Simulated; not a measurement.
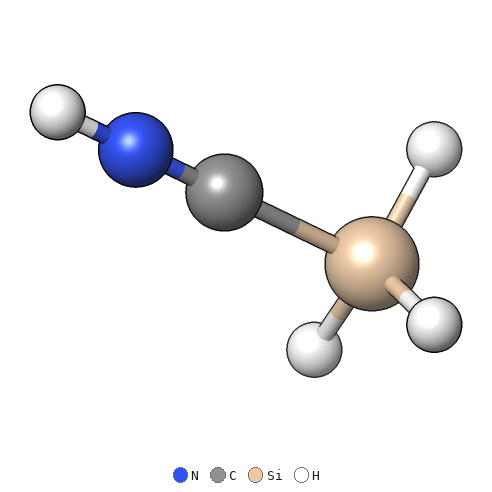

The picture shows a molecular structure as a ball-and-stick model.

The species has charge +1 and is a spin singlet. The geometry was computed by an optimisation with PBE-D4/def2-SVP. No frequency run is at hand to confirm it as a minimum.

Identify the structure.

Formula CH₄NSi⁺. The point group is C3v. Coordination: 1 N linear; 1 C linear; 1 Si tetrahedral.

The calculation behind this (7 atoms in its input) took 8.5 s of wall time on 2 threads of Arm Neoverse V1. The host was shared with other jobs. The program was a development build.
